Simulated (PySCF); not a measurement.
# CHF3: geometry relaxation

- system: CHF3
- method: HF/6-31G*, RHF (PySCF 2.14.0)

The geometry comes from this level: GFN2-xTB symmetrised. Figures and captions count atoms from 1; the log counts them from 0 in places.

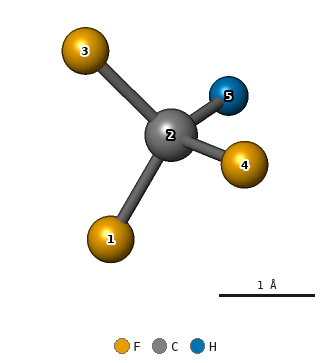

The structure as given in the input (ball-and-stick view, seen at a tilt; atoms are numbered from 1 in the order of the input). Bond lengths as drawn: C–F 1.33 Å and C–H 1.10 Å.

The input (run.py)
```python
# FC(F)F
from pyscf import gto, scf, symm
from pyscf.hessian import thermo
from pyscf.geomopt.geometric_solver import kernel as optimise

molecule = gto.M(
    atom='''
F       -0.568495      -0.045769       1.109836
C        0.117666       0.340651       0.040873
F        1.141591      -0.488607      -0.122686
F       -0.672731       0.245921      -1.021751
H        0.476286       1.377531       0.166023
''',
    max_memory=1860,
    verbose=3,
    basis='6-31g*',
)

calc0 = scf.RHF(molecule)
calc0.conv_tol = 1e-10
converged, mol_eq = optimise(calc0, maxsteps=80)
print('converged:', converged)
print(mol_eq.tostring())

calc0.reset(mol_eq)
molecule = mol_eq
calc0.kernel()
e_tot = calc0.e_tot
print('E(%s) = %.9f' % ('HF', e_tot))
hess = calc0.Hessian().kernel()
modes = thermo.harmonic_analysis(molecule, hess)
thermo.dump_normal_mode(molecule, modes)
symm.geom.TOLERANCE = 1e-3  # for the symmetry number
th = thermo.thermo(calc0, modes['freq_au'], 298.15, 101325)
thermo.dump_thermo(molecule, th)
```

Launched with:
```bash
OMP_NUM_THREADS=1 python run.py
```

Log
```
#|     Arguments passed to driver run_optimizer():      |#
customengine              <pyscf.geomopt.geometric_solver.PySCFEngine object>
maxiter                   80
----------------------------------------------------------
Custom engine selected.
Bonds will be generated from interatomic distances less than 1.20 times sum of covalent radii
15 internal coordinates being used (instead of 15 Cartesians)
Internal coordinate system (atoms numbered from 1):
Distance 1-2
Distance 2-3
Distance 2-4
Distance 2-5
Angle 1-2-3
Angle 1-2-4
Angle 1-2-5
Angle 3-2-4
Angle 3-2-5
Angle 4-2-5
Translation-X 1-5
Translation-Y 1-5
Translation-Z 1-5
Rotation-A 1-5
Rotation-B 1-5
Rotation-C 1-5
<class 'geometric.internal.Distance'> : 4
<class 'geometric.internal.Angle'> : 6
<class 'geometric.internal.TranslationX'> : 1
<class 'geometric.internal.TranslationY'> : 1
<class 'geometric.internal.TranslationZ'> : 1
<class 'geometric.internal.RotationA'> : 1
<class 'geometric.internal.RotationB'> : 1
<class 'geometric.internal.RotationC'> : 1
> ===== Optimization Info: ====
> Job type: Energy minimization
> Maximum number of optimization cycles: 80
> Initial / maximum trust radius (Angstrom): 0.100 / 0.300
> Convergence Criteria:
> Will converge when all 5 criteria are reached:
>  |Delta-E| < 1.00e-06
>  RMS-Grad  < 3.00e-04
>  Max-Grad  < 4.50e-04
>  RMS-Disp  < 1.20e-03
>  Max-Disp  < 1.80e-03
> === End Optimization Info ===

Geometry optimization cycle 1
Cartesian coordinates (Angstrom)
 Atom        New coordinates             dX        dY        dZ
   F  -0.568495  -0.045769   1.109836    0.000000  0.000000  0.000000
   C   0.117666   0.340651   0.040873    0.000000  0.000000  0.000000
   F   1.141591  -0.488607  -0.122686    0.000000  0.000000  0.000000
   F  -0.672731   0.245921  -1.021751    0.000000  0.000000  0.000000
   H   0.476286   1.377531   0.166023    0.000000  0.000000  0.000000

WARN: Mole.unit (angstrom) is changed to Bohr

converged SCF energy = -336.767042003147
--------------- RHF_Scanner gradients ---------------
         x                y                z
0 F    -0.0068319491    -0.0038359234     0.0106882299
1 C    -0.0028912085    -0.0081837399    -0.0010777988
2 F     0.0102445812    -0.0082726064    -0.0016173907
3 F    -0.0079603390    -0.0010210480    -0.0106765433
4 H     0.0074389153     0.0213133177     0.0026835029
----------------------------------------------
cycle 1: E = -336.767042003  dE = -336.767  norm(grad) = 0.033516
Step    0 : Gradient = 1.499e-02/2.273e-02 (rms/max) Energy = -336.7670420031
Hessian Eigenvalues: 5.00000e-02 5.00000e-02 5.00000e-02 ... 6.00447e-01 6.00472e-01 6.00493e-01

Geometry optimization cycle 2
Cartesian coordinates (Angstrom)
 Atom        New coordinates             dX        dY        dZ
   F  -0.560997  -0.038070   1.101038    0.007498  0.007699 -0.008798
   C   0.119332   0.345043   0.041641    0.001666  0.004392  0.000768
   F   1.134151  -0.476978  -0.120709   -0.007440  0.011629  0.001977
   F  -0.663987   0.251603  -1.011655    0.008744  0.005682  0.010096
   H   0.465818   1.348129   0.161979   -0.010468 -0.029402 -0.004044
converged SCF energy = -336.768110955491
--------------- RHF_Scanner gradients ---------------
         x                y                z
0 F     0.0004860696    -0.0001022425    -0.0011465571
1 C     0.0014565355     0.0041811964     0.0005252581
2 F    -0.0012068132     0.0003425455     0.0000679350
3 F     0.0006946290    -0.0003725144     0.0010918921
4 H    -0.0014304210    -0.0040489850    -0.0005385282
----------------------------------------------
cycle 2: E = -336.768110955  dE = -0.00106895  norm(grad) = 0.00660025
Step    1 : Displace = 1.795e-02/3.147e-02 (rms/max) Trust = 1.000e-01 (=) Grad = 2.952e-03/4.459e-03 (rms/max) E (change) = -336.7681109555 (-1.069e-03) Quality = 0.877
Hessian Eigenvalues: 5.00000e-02 5.00000e-02 5.00000e-02 ... 6.00394e-01 6.00482e-01 6.10319e-01

Geometry optimization cycle 3
Cartesian coordinates (Angstrom)
 Atom        New coordinates             dX        dY        dZ
   F  -0.561703  -0.038010   1.102738   -0.000707  0.000060  0.001700
   C   0.118356   0.342445   0.041199   -0.000976 -0.002598 -0.000442
   F   1.135913  -0.477580  -0.120774    0.001762 -0.000602 -0.000065
   F  -0.665129   0.251991  -1.013364   -0.001142  0.000388 -0.001709
   H   0.466881   1.350881   0.162495    0.001063  0.002752  0.000516
converged SCF energy = -336.768136534442
--------------- RHF_Scanner gradients ---------------
         x                y                z
0 F    -0.0000070174     0.0002972244     0.0003169869
1 C    -0.0003866547    -0.0010625720    -0.0001582432
2 F     0.0003902091     0.0001916748     0.0000348484
3 F    -0.0000817286     0.0003682447    -0.0002415612
4 H     0.0000851917     0.0002054281     0.0000479692
----------------------------------------------
cycle 3: E = -336.768136534  dE = -2.5579e-05  norm(grad) = 0.00139107
Step    2 : Displace = 2.371e-03/2.995e-03 (rms/max) Trust = 1.414e-01 (+) Grad = 6.221e-04/1.142e-03 (rms/max) E (change) = -336.7681365344 (-2.558e-05) Quality = 0.823
Hessian Eigenvalues: 5.00000e-02 5.00000e-02 5.00000e-02 ... 6.00368e-01 6.00482e-01 6.31661e-01

Geometry optimization cycle 4
Cartesian coordinates (Angstrom)
 Atom        New coordinates             dX        dY        dZ
   F  -0.561704  -0.038902   1.101856   -0.000001 -0.000892 -0.000883
   C   0.118803   0.343627   0.041405    0.000448  0.001183  0.000206
   F   1.134811  -0.478180  -0.120874   -0.001101 -0.000600 -0.000100
   F  -0.664920   0.250905  -1.012695    0.000209 -0.001086  0.000669
   H   0.467327   1.352276   0.162604    0.000446  0.001395  0.000108
converged SCF energy = -336.768137490716
--------------- RHF_Scanner gradients ---------------
         x                y                z
0 F    -0.0000376606    -0.0002084636    -0.0001162334
1 C     0.0000813851     0.0002257921     0.0000332004
2 F    -0.0001649161    -0.0001748911    -0.0000260231
3 F    -0.0000105065    -0.0002337511     0.0000678347
4 H     0.0001316981     0.0003913137     0.0000412214
----------------------------------------------
cycle 4: E = -336.768137491  dE = -9.56273e-07  norm(grad) = 0.000638025
Step    3 : Displace = 1.313e-03/1.468e-03 (rms/max) Trust = 2.000e-01 (+) Grad = 2.853e-04/4.149e-04 (rms/max) E (change) = -336.7681374907 (-9.563e-07) Quality = 0.361
Hessian Eigenvalues: 5.00000e-02 5.00000e-02 5.00000e-02 ... 6.00357e-01 6.00482e-01 6.28239e-01

Geometry optimization cycle 5
Cartesian coordinates (Angstrom)
 Atom        New coordinates             dX        dY        dZ
   F  -0.561666  -0.038471   1.102164    0.000038  0.000431  0.000308
   C   0.118673   0.343264   0.041353   -0.000130 -0.000363 -0.000052
   F   1.135224  -0.477846  -0.120834    0.000413  0.000334  0.000041
   F  -0.664929   0.251411  -1.012886   -0.000009  0.000506 -0.000191
   H   0.467015   1.351368   0.162498   -0.000312 -0.000907 -0.000106
converged SCF energy = -336.768138297256
--------------- RHF_Scanner gradients ---------------
         x                y                z
0 F     0.0000001803     0.0000015934    -0.0000065297
1 C     0.0000151467     0.0000411786     0.0000067557
2 F    -0.0000058567     0.0000035038    -0.0000026919
3 F     0.0000084702     0.0000004263     0.0000110662
4 H    -0.0000179404    -0.0000467020    -0.0000086003
----------------------------------------------
cycle 5: E = -336.768138297  dE = -8.06541e-07  norm(grad) = 6.95777e-05
```

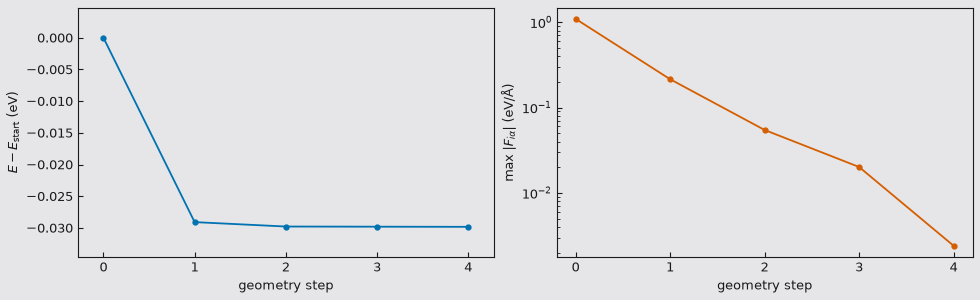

Progress of the relaxation, step by step (steps are counted from 0).

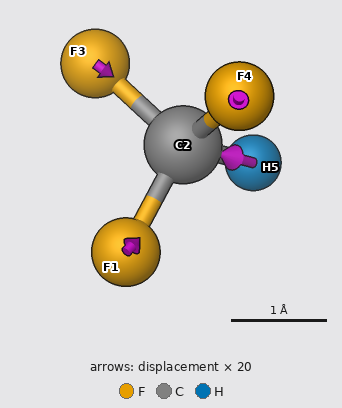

The starting structure with the displacements as pink arrows, magnified 20 times (ball-and-stick view, seen at a tilt). The two geometries are laid on each other by the best rigid fit. The atom that moves furthest after the best rigid fit is H5 (0.028 Å). By element the largest moves are H 0.028 Å, F 0.013 Å, C 0.003 Å. Among the contacts that change: C2–H5 1.104 → 1.073 Å, C2–F3 1.328 → 1.317 Å. After 4 geometry steps the energy has fallen by 0.030 eV. The largest force component goes from 1.1 to 0.0024 eV/Å. (Atoms are counted from 1 in the order of the input.)

```
Step    4 : Displace = 6.230e-04/9.652e-04 (rms/max) Trust = 2.000e-01 (=) Grad = 3.112e-05/5.076e-05 (rms/max) E (change) = -336.7681382973 (-8.065e-07) Quality = 0.970
Hessian Eigenvalues: 5.00000e-02 5.00000e-02 5.00000e-02 ... 6.00357e-01 6.00482e-01 6.28239e-01
Converged! =D

converged: True
F          -0.56166646       -0.03847088        1.10216395
C           0.11867314        0.34326439        0.04135321
F           1.13522412       -0.47784588       -0.12083363
F          -0.66492885        0.25141104       -1.01288605
H           0.46701505        1.35136834        0.16249752
converged SCF energy = -336.768138297254
E(HF) = -336.768138297
Mode                                 0                   1                   2
Irrep
Freq [cm^-1]                      550.3371            550.3442            760.2957
Reduced mass [au]                  13.9087             13.9086             13.4140
Force const [Dyne/A]                2.4820              2.4820              4.5685
Char temp [K]                     791.8126            791.8227           1093.8962
Normal mode                   x     y     z       x     y     z       x     y     z
       0   F                -0.13  0.05 -0.01    0.02 -0.00  0.12   -0.04  0.03  0.11
       1   C                 0.04 -0.02  0.06   -0.05  0.01  0.04   -0.04 -0.12 -0.01
       2   F                 0.05  0.01 -0.12   -0.09  0.03 -0.07    0.12 -0.01 -0.01
       3   F                 0.05 -0.04  0.09    0.12 -0.03 -0.08   -0.05  0.06 -0.09
       4   H                 0.07 -0.04  0.11   -0.10  0.03  0.08   -0.04 -0.12 -0.01
Mode                                 3                   4                   5
Irrep
Freq [cm^-1]                     1260.3431           1327.2731           1327.2860
Reduced mass [au]                   8.3992              3.8211              3.8210
Force const [Dyne/A]                7.8608              3.9660              3.9661
Char temp [K]                    1813.3531           1909.6504           1909.6690
Normal mode                   x     y     z       x     y     z       x     y     z
       0   F                -0.04 -0.04  0.05    0.05  0.04 -0.07    0.02  0.02 -0.04
       1   C                 0.07  0.20  0.02   -0.16  0.04  0.12    0.11 -0.06  0.16
       2   F                 0.05 -0.07 -0.01    0.06 -0.07 -0.02   -0.04  0.04  0.00
       3   F                -0.05 -0.03 -0.06    0.00 -0.00 -0.01   -0.06 -0.02 -0.08
       4   H                 0.07  0.21  0.03   -0.35  0.09  0.27    0.24 -0.13  0.36
Mode                                 6                   7                   8
Irrep
Freq [cm^-1]                     1581.4023           1581.4062           3410.0992
Reduced mass [au]                   1.3628              1.3628              1.0922
Force const [Dyne/A]                2.0081              2.0081              7.4833
Char temp [K]                    2275.2858           2275.2914           4906.3735
Normal mode                   x     y     z       x     y     z       x     y     z
       0   F                 0.01 -0.01 -0.01    0.01  0.00  0.01   -0.00 -0.00 -0.00
       1   C                -0.12  0.03  0.09   -0.08  0.04 -0.12    0.03  0.08  0.01
       2   F                 0.02  0.01 -0.01    0.01  0.00  0.01   -0.00 -0.00 -0.00
       3   F                 0.01 -0.00 -0.01    0.01 -0.02  0.01   -0.00 -0.00  0.00
       4   H                 0.66 -0.17 -0.49    0.44 -0.23  0.68   -0.31 -0.90 -0.11
temperature 298.1500 [K]
pressure 101325.00 [Pa]
Rotational constants [GHz] 10.62038 10.62015 5.82317
Symmetry number 3
Zero-point energy (ZPE) 0.02813 [Eh]   73862.148 [J/mol]
                           tot       elec      trans        rot        vib
Entropy [J/mol/K]       257.762      0.000    161.734     90.058      5.969
Cv [J/mol/K]             39.787      0.000     12.472     12.472     14.844
Cp [J/mol/K]             48.102      0.000     20.786     12.472     14.844
Internal energy [J/mol]                      3718.434   3718.434  75200.429
Internal energy [Eh]   -336.73666  -336.76814
Enthalpy [J/mol]                             6197.391   3718.434  75200.429
Enthalpy [Eh]          -336.73572
Gibbs free energy [J/mol]                  -42023.681 -23132.452  73420.726
Gibbs free energy [Eh] -336.76499
```

Trajectory as extended XYZ (Å, eV, eV/Å), 5 frames, from step=0 to step=4
```
5
Properties=species:S:1:pos:R:3:forces:R:3 step=0 energy=-9163.89805
F    -0.5685   -0.0458    1.1098    0.3513   0.1973  -0.5496
C     0.1177    0.3407    0.0409    0.1487   0.4208   0.0554
F     1.1416   -0.4886   -0.1227   -0.5268   0.4254   0.0832
F    -0.6727    0.2459   -1.0218    0.4093   0.0525   0.5490
H     0.4763    1.3775    0.1660   -0.3825  -1.0960  -0.1380
5
Properties=species:S:1:pos:R:3:forces:R:3 step=1 energy=-9163.92714
F    -0.5610   -0.0381    1.1010   -0.0250   0.0053   0.0590
C     0.1193    0.3450    0.0416   -0.0749  -0.2150  -0.0270
F     1.1342   -0.4770   -0.1207    0.0621  -0.0176  -0.0035
F    -0.6640    0.2516   -1.0117   -0.0357   0.0192  -0.0561
H     0.4658    1.3481    0.1620    0.0736   0.2082   0.0277
5
Properties=species:S:1:pos:R:3:forces:R:3 step=2 energy=-9163.92784
F    -0.5617   -0.0380    1.1027    0.0004  -0.0153  -0.0163
C     0.1184    0.3424    0.0412    0.0199   0.0546   0.0081
F     1.1359   -0.4776   -0.1208   -0.0201  -0.0099  -0.0018
F    -0.6651    0.2520   -1.0134    0.0042  -0.0189   0.0124
H     0.4669    1.3509    0.1625   -0.0044  -0.0106  -0.0025
5
Properties=species:S:1:pos:R:3:forces:R:3 step=3 energy=-9163.92786
F    -0.5617   -0.0389    1.1019    0.0019   0.0107   0.0060
C     0.1188    0.3436    0.0414   -0.0042  -0.0116  -0.0017
F     1.1348   -0.4782   -0.1209    0.0085   0.0090   0.0013
F    -0.6649    0.2509   -1.0127    0.0005   0.0120  -0.0035
H     0.4673    1.3523    0.1626   -0.0068  -0.0201  -0.0021
5
Properties=species:S:1:pos:R:3:forces:R:3 step=4 energy=-9163.92789
F    -0.5617   -0.0385    1.1022    0.0000  -0.0001   0.0003
C     0.1187    0.3433    0.0414   -0.0008  -0.0021  -0.0003
F     1.1352   -0.4778   -0.1208    0.0003  -0.0002   0.0001
F    -0.6649    0.2514   -1.0129   -0.0004   0.0000  -0.0006
H     0.4670    1.3514    0.1625    0.0009   0.0024   0.0004
```

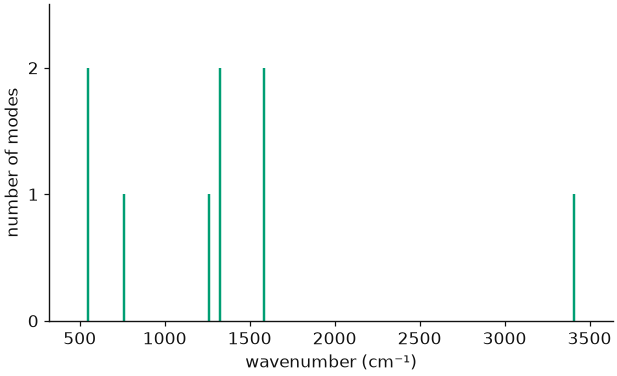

Harmonic vibrational wavenumbers from the force constants; neighbouring modes closer than 13 cm⁻¹ are counted in one stick. 9 modes from 550 to 3410 cm⁻¹, none imaginary.

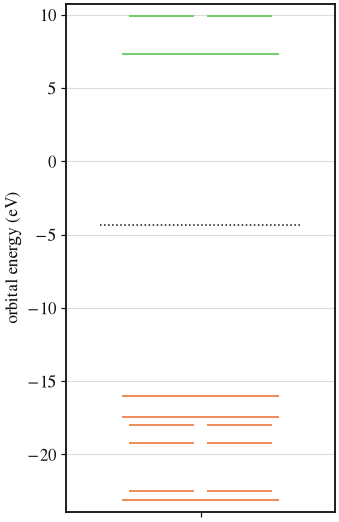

Orbital energies near the frontier; the dotted line parts filled from empty levels, and levels within 0.02 eV of each other stand side by side. Highest filled −16.01 eV, lowest empty 7.31 eV, 23.32 eV apart.

Summary

```tsv
quantity	value
outcome	converged
total energy	−336.768138 hartree
basis functions	58
HOMO	−16.01 eV
LUMO	7.31 eV
zero-point energy	0.028133 hartree
dipole moment	1.70 D
wavenumbers, lowest and highest	550 and 3410 cm⁻¹
hardware	1 thread of Arm Neoverse V1, 24 GiB of memory available, shared host
wall time	21 s
peak memory	0.15 GiB
```
